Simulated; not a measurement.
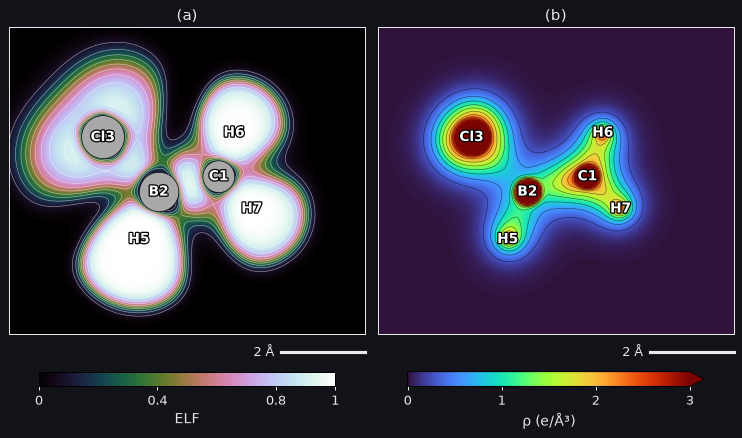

CH3BClMg (charge −1). (a) ELF; (b) electron density on the plane of atoms Cl3, B2 and H5. Grey discs cover the atomic cores in the ELF map.

Geometry: PBE-D3(BJ)/def2-SVPD.

Level of theory: isolated molecule in a Gaussian basis; Kohn-Sham density functional theory, functional PBE0.

```yaml
atoms:
  - { symbol: C, position_ang: [-2.0276, 2.0900, 2.3564] }
  - { symbol: B, position_ang: [-1.4935, 1.0756, 1.4413] }
  - { symbol: Cl, position_ang: [0.1024, 0.1935, 1.8099] }
  - { symbol: Mg, position_ang: [-3.2416, 0.6419, 3.9853] }
  - { symbol: H, position_ang: [-2.0388, 0.6304, 0.4460] }
  - { symbol: H, position_ang: [-1.4464, 2.5227, 3.1922] }
  - { symbol: H, position_ang: [-2.9322, 2.6722, 2.0987] }
```

### Read the bonding off the picture.

Atoms in the plane: C, B, Cl and H.
C–B (1.47 Å): ρ at the midpoint is about 1.6 e/Å³; the ELF peaks at about 0.95 between the atoms (a covalent bond).
B–Cl (1.86 Å): ρ at the midpoint is about 1.1 e/Å³; the ELF peaks at about 0.90 between the atoms: a shared but strongly polarised pair.
C–H (1.11 Å): the density is about 1.9 e/Å³ at the midpoint; the ELF climbs to about 1 towards the hydrogen, as it does in any bond to H; a covalent bond by its length.
B–H (1.22 Å): the density is about 1.2 e/Å³ at the midpoint; the ELF climbs to about 1 towards the hydrogen: a covalent bond by its length.
The ELF also peaks beside Cl3, away from the bonds: lone-pair regions.

The run behind this (7 atoms in its input) took 4.8 s on 2 threads of Arm Neoverse V1. Launch command: `dft run input.yaml --threads 2 --pin off --max-ram 4350MiB --events-out events.jsonl --progress --plain --runs-dir runs`. The host was shared with other jobs. The program was a development build.
